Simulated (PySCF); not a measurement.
**C$_{2}$H$_{9}$NO$_{3}$Si$_{3}$ (SMILES C/N=C/[SiH]1O[SiH2]O[SiH2]O1): density, localisation and related maps**

```csv
atom,x (Å),y (Å),z (Å)
C,3.2557,0.5234,-0.6966
N,1.9266,0.2960,-0.2284
C,1.1774,1.2572,0.0808
Si,-0.5836,0.9674,0.6920
O,-0.6560,-0.3929,1.5722
Si,-1.4161,-1.8013,1.2814
O,-2.3386,-1.6385,-0.0484
Si,-2.4846,-0.4111,-1.1015
O,-1.5629,0.8334,-0.6010
H,3.9434,-0.0003,-0.0311
H,3.3486,0.0731,-1.6858
H,3.5291,1.5875,-0.7479
H,1.5341,2.2999,0.0018
H,-1.1375,2.0299,1.5210
H,-0.4042,-2.8015,0.9903
H,-2.3321,-2.0001,2.3938
H,-1.9434,-0.8573,-2.3745
H,-3.8648,0.0416,-1.0300
```

Geometry: GFN2-xTB.

Level of theory: PBE0/pcSseg-1, SCF density, gas phase, non-relativistic in PySCF 2.14.0.

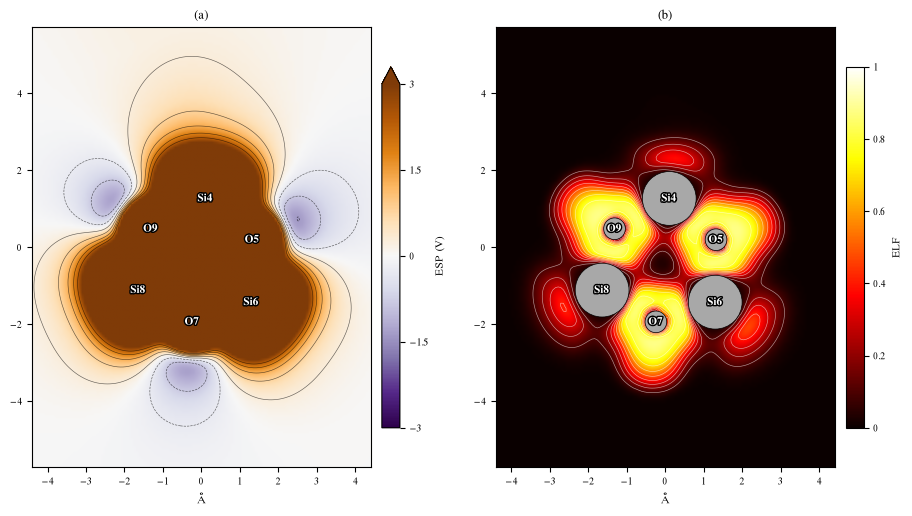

Figure 1. (a) electrostatic potential; (b) electron localisation function on the plane of atoms O7, Si8 and O9. Grey discs cover the atomic cores in the ELF map.

> Interpret the plot.

- The section cuts through Si and O sites.
- Si–O (1.62 Å): the ELF peaks at about 0.85 between the atoms, as expected for a polar covalent bond.
- The ELF also peaks beside O7, O5 and O9, away from the bonds: lone-pair regions.
- In this plane, outside the dense part of the molecule, the potential is most negative (−1.4 V) near O5.

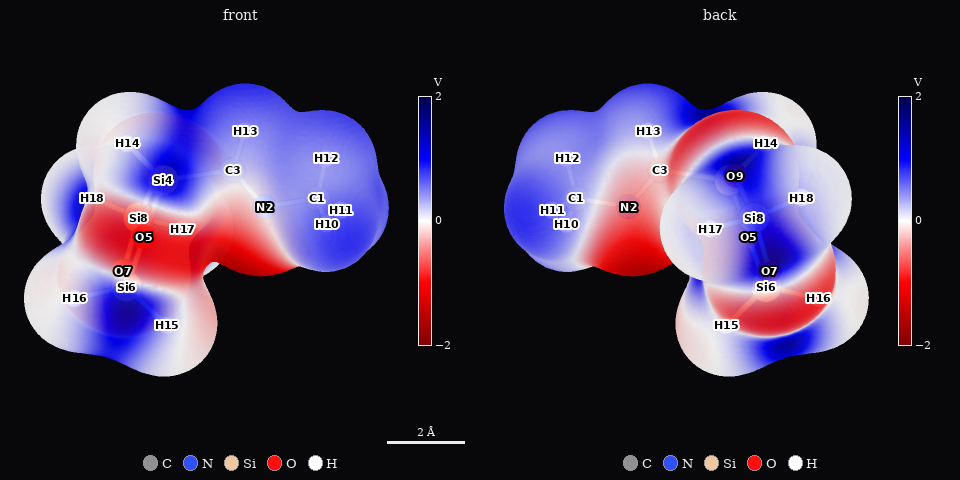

Figure 2. The electrostatic potential painted on the density surface at 0.002 e/bohr³, seen from the front and from behind; red is negative and blue positive.

> Describe the electrostatic potential map.

The most negative region (about −1.6 V) lies over N2, the most positive (about +1.5 V) over Si4, Si6 and Si8. N2 is a likely acceptor of a hydrogen bond.

Time and hardware: the PBE0/pcSseg-1 NMR shielding run behind this (18 atoms in its input) needed 64 s (wall time) on one thread of Arm Neoverse V1, with a peak memory of 1.1 GiB. The host was shared with other jobs, which can slow a run.
